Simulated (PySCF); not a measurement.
H$_{6}$N$_{2}$Si$_{2}$ (SMILES N[Si]N[SiH3]) (triplet)

```xyz
10

Si   -0.6024   -1.3207   -0.0103
N    -0.7418    0.3578    0.4460
Si    0.5369    1.3676    1.0747
N    -0.1571   -1.8057   -1.6205
H    -1.6494    0.7968    0.3096
H     1.3964    1.9688    0.0046
H     1.4185    0.5530    1.9620
H    -0.0759    2.4905    1.8511
H    -0.8496   -2.2409   -2.2224
H     0.7660   -2.1926   -1.7932
```

Geometry: PBE0-D3(BJ)/def2-SVP.

Theory: UKS B3LYP, IGLO-III on N Si, pcH-1 on H, non-relativistic, mean-field spin-orbit, GIAO (PySCF).

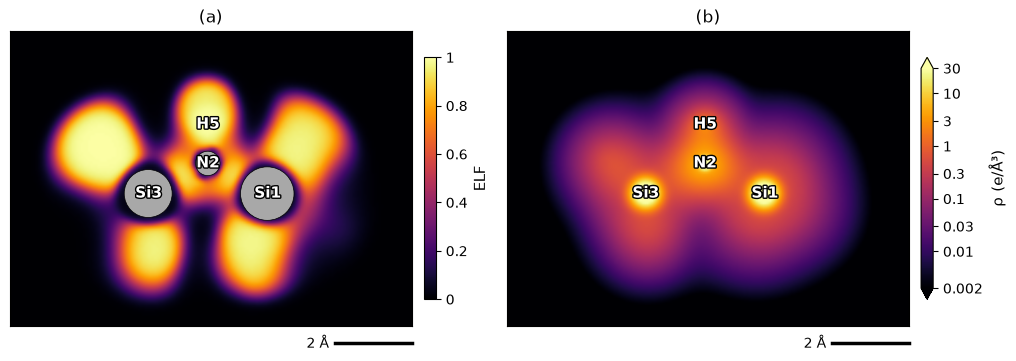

Figure 1. (a) ELF; (b) total electron density on the plane of atoms Si1, N2 and H5. Grey discs cover the atomic cores in the ELF map.

### What does the map show?

The plane passes through Si, N and H nuclei.
Si–N (1.74 Å): ρ is about 1 e/Å³ halfway; the ELF peaks at about 0.90 between the atoms: a shared but strongly polarised pair.
N–H (1.02 Å): the density is about 2.8 e/Å³ at the midpoint; the ELF climbs to about 1 towards the hydrogen, as it does in any bond to H; an ordinary covalent bond to hydrogen.
The ELF also peaks beside Si1, away from the bonds: non-bonding electrons, paired or unpaired.

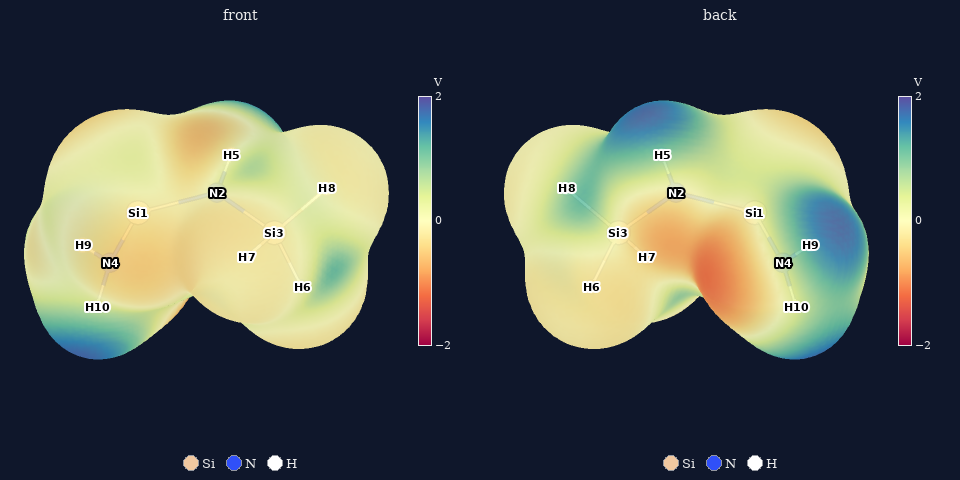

Figure 2. The electrostatic potential painted on the density surface at 0.002 e/bohr³, seen from the front and from behind; red is negative and blue positive.

### Which sites attract a positive test charge, and which a negative one?

A positive charge is drawn to the negative regions and a negative charge to the positive ones. The most negative region (about −1.1 V, or −25 kcal/mol for a unit charge) lies over N4, the most positive (about +1.8 V, or +42 kcal/mol for a unit charge) over H5, H9 and H10. N4 is a likely acceptor of a hydrogen bond.

The PySCF run behind this (10 atoms in its input) needed 43 s (wall time) on one thread of Arm Neoverse V2, with a peak memory of 0.74 GiB. The host was shared with other jobs.
